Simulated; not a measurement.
# Where in k electrons pass: Σ5(210) grain boundary in fcc Ni with C (interstitial)

Electrons pass Σ5(210) grain boundary in fcc Ni with C (interstitial) along the stacking direction (PBE). Each point is one wave vector in the plane, which is kept on the way through; each spin is counted by itself, at the Fermi level. The mesh has 20 × 20 points. The cell repeats in the plane, so there is one such atom to every 14 Å².

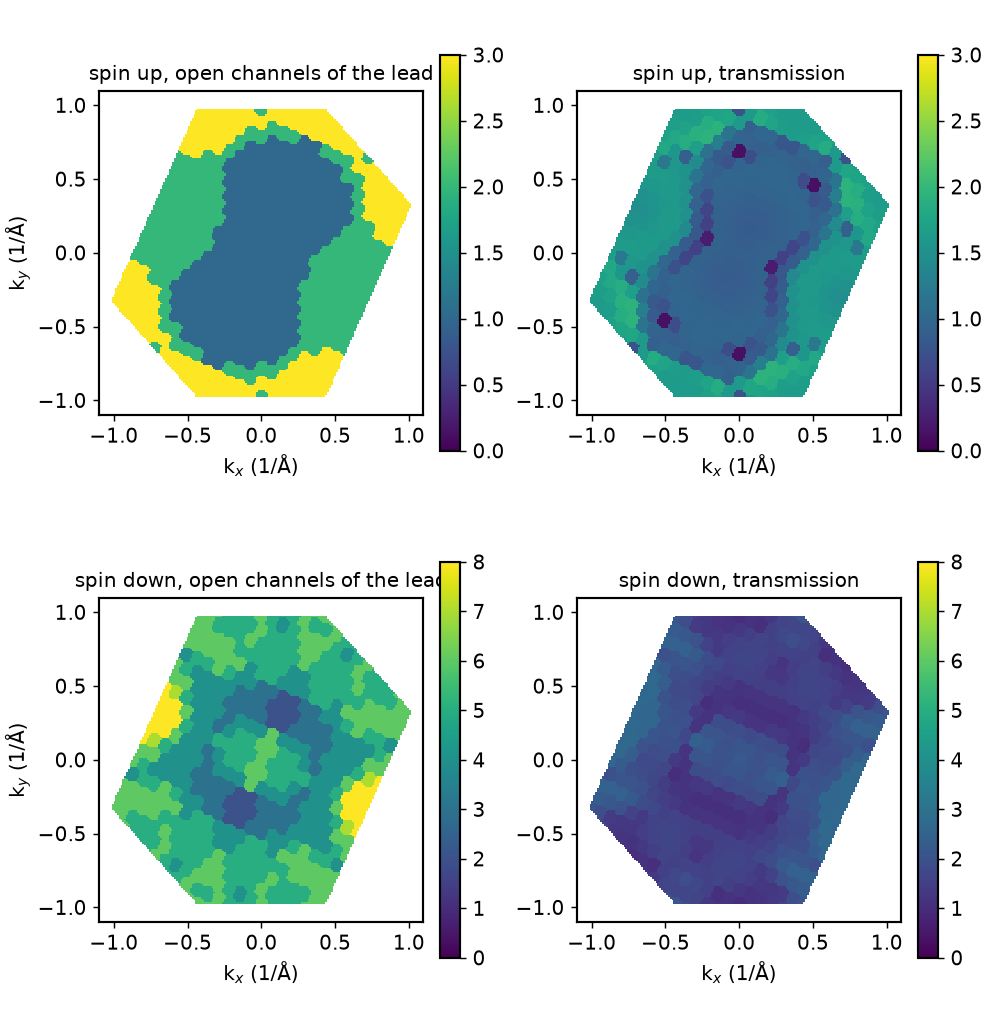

Averaged over the zone for spin up the lead offers 1.82 channels a cell and 1.2 pass, 68 %. Averaged over the zone for spin down the lead offers 4.80 channels a cell and 1.7 pass, 36 %.

Unless a measurement is named, the values are calculated.

Run time: 1.6 h on 4 threads of Arm Neoverse V1, shared host (SCF and transmission, PBE, spin-polarised, Ni54C, 55 atoms, k-mesh 8×8×1, cutoff 420 eV).
